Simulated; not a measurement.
# Layer-resolved density of states of 1T-PtS₂ under 2H-WTe₂

The density of states of 1T-PtS₂ under 2H-WTe₂, projected onto the atoms of each layer (PBEsol-D3(BJ), 18 × 18 k-points in the plane). Symbols along the top name the layers, the dashed line is the valence edge. The brightest or darkest 1 % of values share one colour.

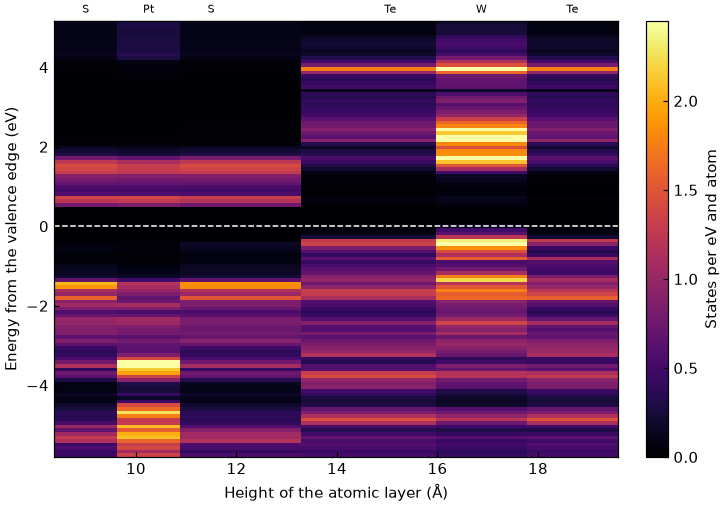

The lower sheet, 1T-PtS₂, has hardly any states from −1.2 to 0.5 eV, the upper one, 2H-WTe₂, from −0.2 to 1.4 eV. Both edges of 2H-WTe₂ lie higher, so electrons come to rest in 1T-PtS₂ and holes in 2H-WTe₂: a staggered (type-II) alignment. Spin–orbit coupling is left out. Both sheets share one cell in the plane, so at least one of them is strained.

Unless a measurement is named, the values are calculated.

Cost of the run (SCF, bands and DOS, PBEsol-D3(BJ), Te2PtWS2, 6 atoms, k-mesh 18×18×1, cutoff 420 eV): 34 s of wall time on 4 threads of Intel Xeon Platinum 8488C (Sapphire Rapids), shared host.
